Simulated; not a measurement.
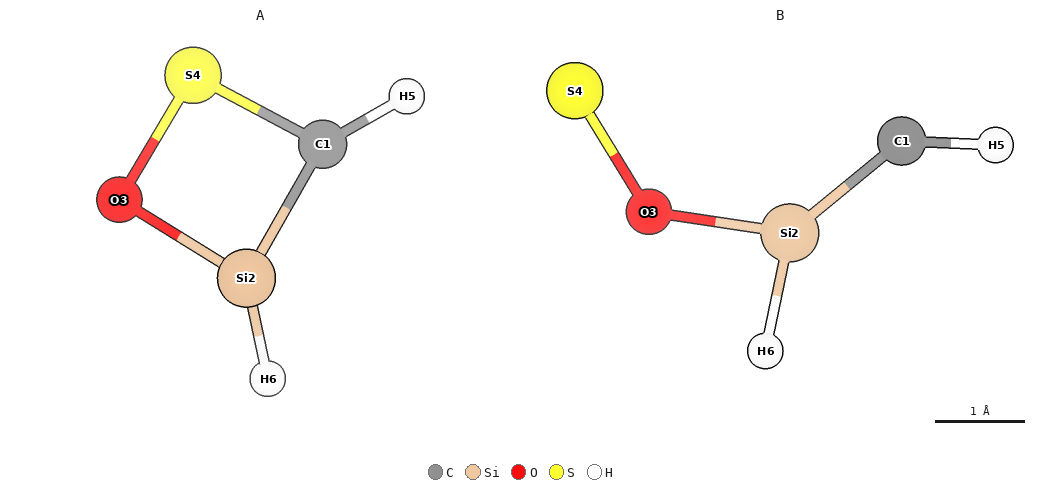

Two geometries of CH$_{2}$OSSi, drawn at one scale. One is the start of a relaxation, the other its converged end. The picture is a ball-and-stick view, seen at a tilt.

The calculation used RKS PBE-D4/def2-SVP. Set-up: force threshold 0.03 eV/Å; at most 250 steps.

> Which geometry has the lower energy?

Structure A is the relaxed one. It is one of the separated reactants of a reaction. The energy falls by 374.0 kJ/mol in 18 accepted moves (19 points after the start). The largest force component goes from 1.9 to 0.017 eV/Å. The line search rejected the trial step at point 12 of the run. S4 moves most after the best rigid fit: 1.62 Å. By element the largest moves are S 1.62 Å, H 0.97 Å, Si 0.96 Å, C 0.67 Å, O 0.39 Å. Among the contacts that change: C1–S4 3.757 → 1.695 Å, Si2–S4 2.935 → 2.552 Å, C1–Si2 1.658 → 1.852 Å, Si2–O3 1.638 → 1.825 Å. New bonds form, among them: C1–S4 (3.76 → 1.70 Å). Among the angles between lasting bonds that change: C1–Si2–O3 132.5° → 81.2°, Si2–O3–S4 124.8° → 94.1°, C1–Si2–H6 135.4° → 109.6°.

Timing: a run of the calculation behind this (6 atoms in its input) took 48 s on 2 threads of Intel Xeon Platinum 8259CL. The command was `dft run in.yaml --threads 2 --pin off --events-out ev --progress --plain --max-ram 4352MiB`. The host was shared with other jobs. The program was a development build.
